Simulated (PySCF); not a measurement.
```xyz
15

C     2.3823    0.2294    0.2690
C     2.5298   -0.5058   -0.8834
N     1.3043   -0.7564   -1.4126
C     0.4730   -0.1581   -0.5469
C    -0.9876   -0.1860   -0.7458
C    -1.9144   -0.4476    0.4117
C    -1.8495    0.9173   -0.2020
N     1.0620    0.4552    0.4897
H     3.1394    0.6083    0.9440
H     3.4335   -0.8661   -1.3587
H    -1.2704   -0.6120   -1.7037
H    -2.8036   -1.0462    0.2508
H    -1.4629   -0.5764    1.3836
H    -2.6940    1.2651   -0.7854
H    -1.3461    1.6871    0.3623
```

Geometry: GFN2-xTB.

The calculation used PBE0/pcSseg-1, SCF density, gas phase, non-relativistic in PySCF 2.14.0.

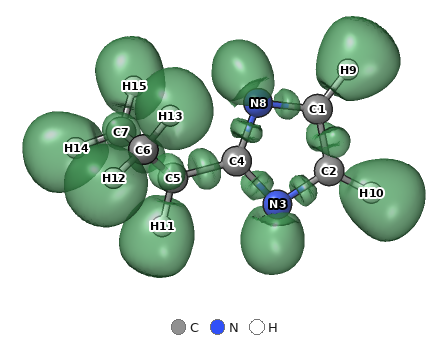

C₆H₇N₂ (SMILES c1c[n-]c(C2CC2)n1) (charge −1). Isosurface of the electron localisation function at 0.8 (green), seen at a tilt. Core shells and regions of very low density are left out.

**Where are the electrons localised?**

At this value the surface marks out five regions between bonded C–C atoms (shared pairs), four regions between bonded C–N atoms (shared pairs), seven regions around hydrogen nuclei and two lobes on N, pointing away from the bonds (lone pairs). Along the contacts the grid gives the following. C–N (1.34 Å): the ELF peaks at about 0.90 between the atoms, as expected for a covalent bond. C–C (1.37 Å): the ELF peaks at about 0.95 between the atoms, as expected for a covalent bond.

The PBE0/pcSseg-1 NMR shielding run behind this (15 atoms in its input) needed 23 s on one thread of Arm Neoverse V2, with a peak memory of 0.77 GiB. The host was shared with other jobs.
